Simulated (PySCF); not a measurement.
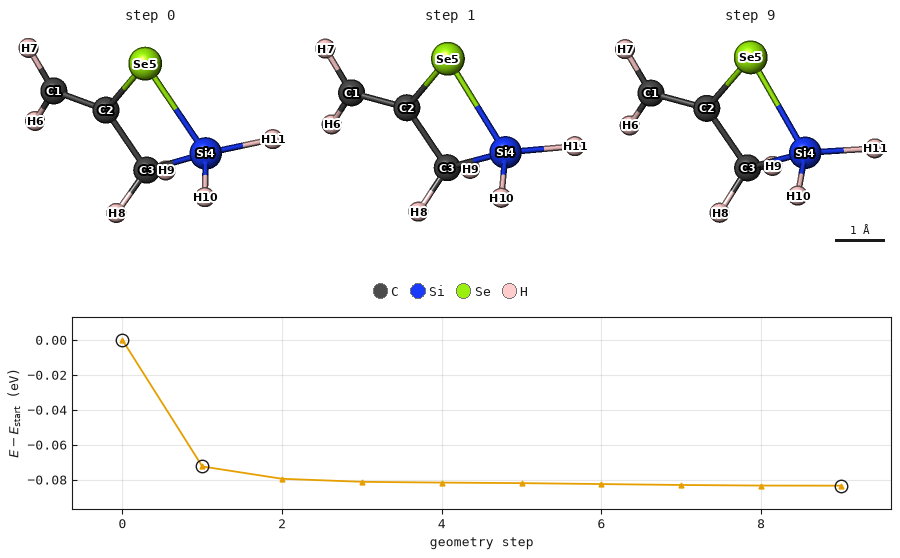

Frames of a relaxation of C3H6SeSi, marked on the history of the run. Style: ball-and-stick. Shown from a free direction.

The start comes from GFN2-xTB. Its atoms were then displaced at random by about 0.01 Å.

Computed with PySCF 2.14.0, density-fitted response routines, PBE0-D3(BJ)/def2-SVP geometry optimisation, gas phase. 

**What happens along the run?**

Se5 moves most after the best rigid fit: 0.23 Å. By element the largest moves are Se 0.23 Å, H 0.22 Å, C 0.11 Å, Si 0.02 Å. Among the contacts that change: C3–H9 1.072 → 1.103 Å, C3–Si4 1.867 → 1.896 Å, C1–H6 1.069 → 1.094 Å, Si4–H10 1.471 → 1.493 Å. Among the angles between lasting bonds that change: Si4–C3–H9 116.1° → 111.4°, C2–C3–H8 109.3° → 113.0°, Se5–Si4–H11 113.1° → 116.1°. The energy falls by 0.083 eV in 9 geometry steps. Cost: 60 s on 1 thread of Arm Neoverse V2, on a shared host. From step 0 to 1: H11 moves most (0.18 Å), energy −0.072 eV. From step 1 to 9: Se and H atoms move most (0.09 Å), energy −0.011 eV.
